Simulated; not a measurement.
# CH$_{13}$Si$_{4}$···Cl: what the fields show

```yaml
atoms:
  - { symbol: Si, position_ang: [-0.2542, -0.0537, -0.2657] }
  - { symbol: Si, position_ang: [1.8584, -0.1827, 1.3590] }
  - { symbol: Si, position_ang: [-0.1714, 1.8733, -1.5746] }
  - { symbol: Si, position_ang: [-2.2078, -0.6640, 0.8495] }
  - { symbol: C, position_ang: [0.5682, -1.5285, -1.1182] }
  - { symbol: H, position_ang: [0.4656, 0.6786, 1.1119] }
  - { symbol: Cl, position_ang: [-0.7685, 2.0679, 1.5206] }
  - { symbol: H, position_ang: [2.8564, -0.0285, 0.2778] }
  - { symbol: H, position_ang: [1.6411, -1.5990, 1.7288] }
  - { symbol: H, position_ang: [2.1887, 0.6494, 2.5359] }
  - { symbol: H, position_ang: [-1.4742, 2.5732, -1.5278] }
  - { symbol: H, position_ang: [0.9513, 2.7293, -1.1220] }
  - { symbol: H, position_ang: [0.1063, 1.4615, -2.9858] }
  - { symbol: H, position_ang: [-2.6585, -1.9823, 0.3044] }
  - { symbol: H, position_ang: [-1.9170, -0.8446, 2.2923] }
  - { symbol: H, position_ang: [-3.2645, 0.3421, 0.6046] }
  - { symbol: H, position_ang: [0.6365, -2.4202, -0.4928] }
  - { symbol: H, position_ang: [-0.1042, -1.7655, -1.9527] }
  - { symbol: H, position_ang: [1.5477, -1.3063, -1.5451] }
```

A transition-state structure; geometry: PBE0-D4/def2-TZVP.

These are results of RKS PBE0-D4/def2-TZVPP, not measurements.

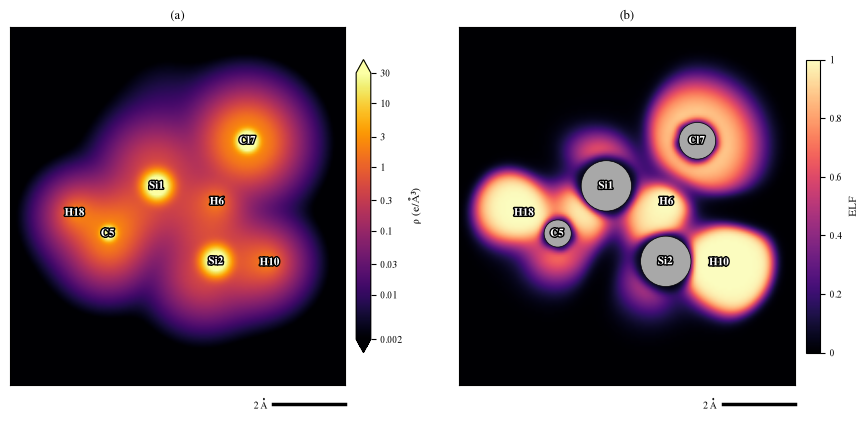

Figure 1. (a) electron density; (b) electron localisation function on the plane of atoms Si1, C5 and H18. Grey discs cover the atomic cores in the ELF map.

> Describe what can be read from this map.

The plane passes through Si, C, H and Cl nuclei. Cl7···H6 (1.90 Å): the density falls to about 0.41 e/Å³ on the way; the ELF climbs to about 1 towards the hydrogen, as it does in any bond to H. C–Si (1.89 Å): ρ at the midpoint is about 0.92 e/Å³; the ELF peaks at about 0.95 between the atoms: a shared electron pair. C–H (1.10 Å): the density is about 1.9 e/Å³ at the midpoint; the ELF climbs to about 1 towards the hydrogen: a covalent bond by its length. Si–H (1.48 Å): the density is about 0.84 e/Å³ at the midpoint; the ELF climbs to about 1 towards the hydrogen.

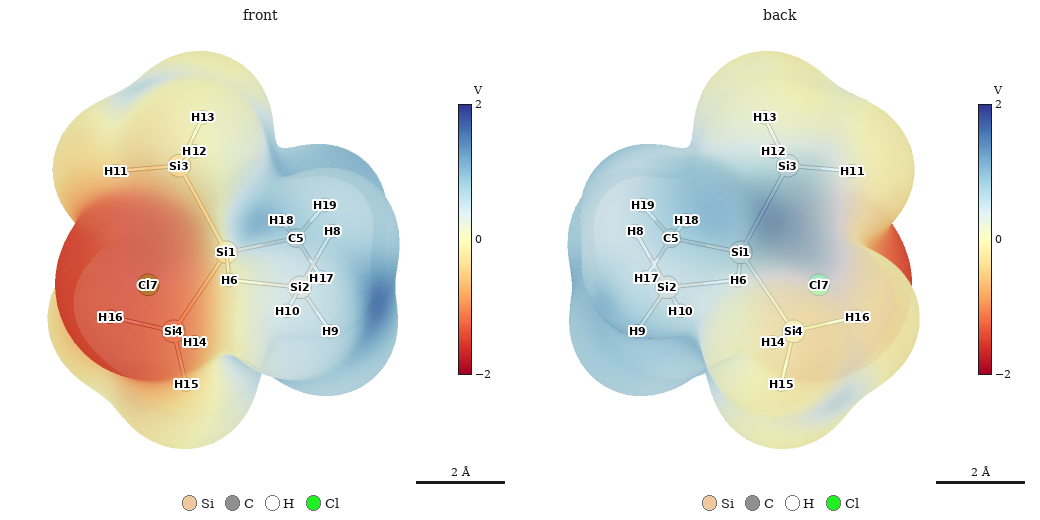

Figure 2. The electrostatic potential painted on the density surface at 0.001 e/bohr³, seen from the front and from behind; the colour scale runs from red (negative) to blue (positive).

> Where is the surface potential most negative and most positive?

The most negative region (about −1.5 V) lies over Cl7, the most positive (about +1.5 V) over Si2.

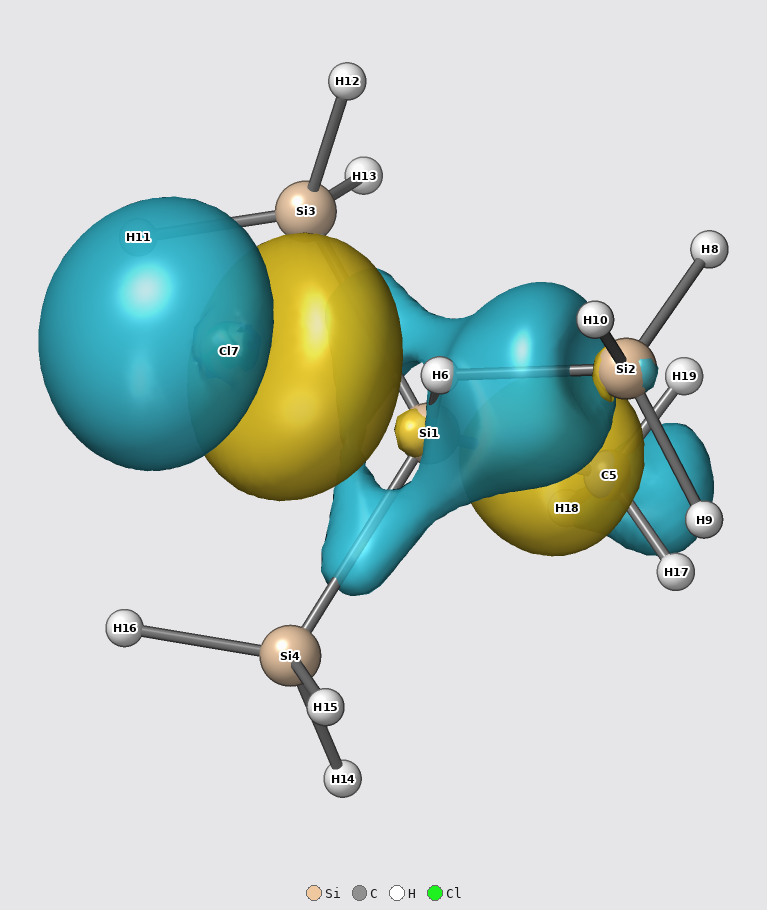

Figure 3. One frontier orbital at ±0.1 Å⁻³ᐟ² (yellow and cyan are the two phases), seen at a tilt.

> Which orbital is it: HOMO or LUMO?

The HOMO, at −7.15 eV. Its weight (Hirshfeld) is mainly on Cl7 (about 65 %), Si1 (about 10 %), C5 (about 10 %) and Si2 (about 5 %).

Time and hardware: the PBE0-D4/def2-TZVPP run behind this (19 atoms in its input) took 17 s of wall time on one NVIDIA H100 GPU, with 4 threads of AMD EPYC 7R13. Command: `dft run in.yaml --threads 4 --pin off --events-out ev --progress --plain --max-ram 66560MiB --backend cuda --devices 0, --max-vram 37GiB`. The host and GPU were shared, so the time is rough. The program was a development build.
